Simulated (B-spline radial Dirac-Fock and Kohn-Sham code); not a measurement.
Actinium (Z = 89). Computed with a B-spline radial atomic code: a Dirac–Hartree–Slater potential of the neutral atom, no hole, surface-current nucleus.

Predict the main features of the following plot. Internal conversion coefficients by shell for magnetic multipoles at a transition energy of 64.1 keV (K and L shells).

The shells shown sum to 9.67 (M1), 283 (M2), 9330 (M3), 223000 (M4), 4.15 × 10⁶ (M5). The largest bar is L1 for M1, L1 for M2, L3 for M3, L3 for M4, L3 for M5. The K shell is closed at this energy.

Here it is:

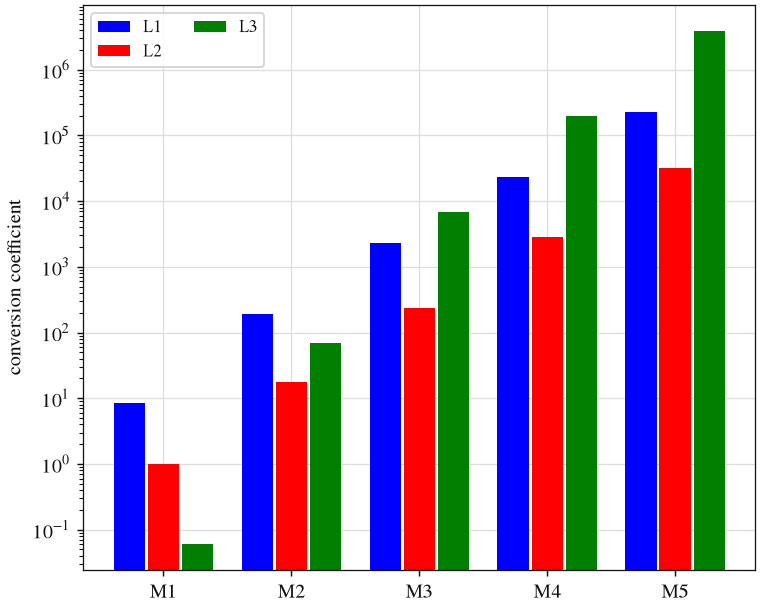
